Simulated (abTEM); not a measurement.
# How VRu diffracts electrons along [110]

VRu, cubic, space group Pm3̄m (No. 221); a = 3.008 Å. A parallel beam of 200 keV electrons enters along [110]; the intensities behind ever thicker crystals come from a multislice simulation (abTEM), averaged over 3 snapshots of vibrating atoms. Each diffracted beam stands for itself alone; its equivalents by symmetry are as strong.

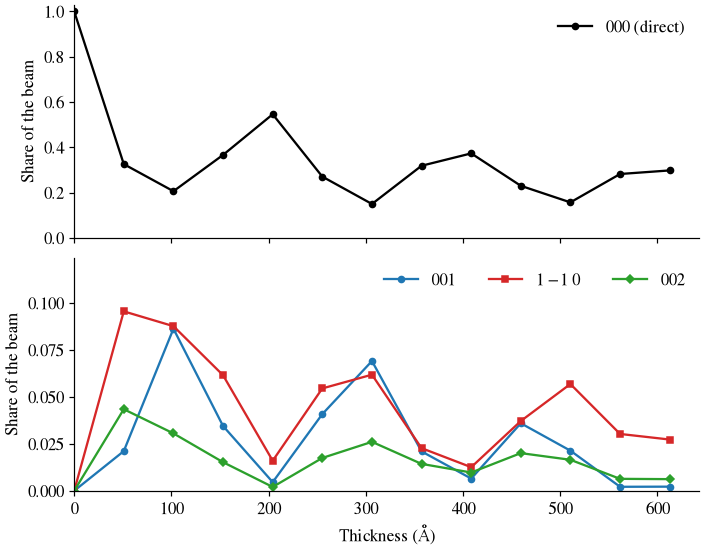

The direct beam falls to 21 % near 102 Å and is back at 55 % near 204 Å. Electrons scatter so strongly that those in the diffracted beams are scattered back again; in thick crystals intensity swings to and fro between the beams. The strongest diffracted beam, 1 −1 0, reaches 9.6 % at 51 Å. The potential includes the change by bonding. With free atoms instead, the largest difference among the thicknesses shown is on 000 at 204 Å: 55.9 instead of 54.6 %. The points lie 51 Å apart, so quicker swings would not show. The structure is taken as given: this run doesn't tell whether it is the form that the compound takes at room conditions.

Cost of the run (abTEM, diffraction pattern, VRu): 47 s of wall time on 1 thread of Arm Neoverse V1, shared host.
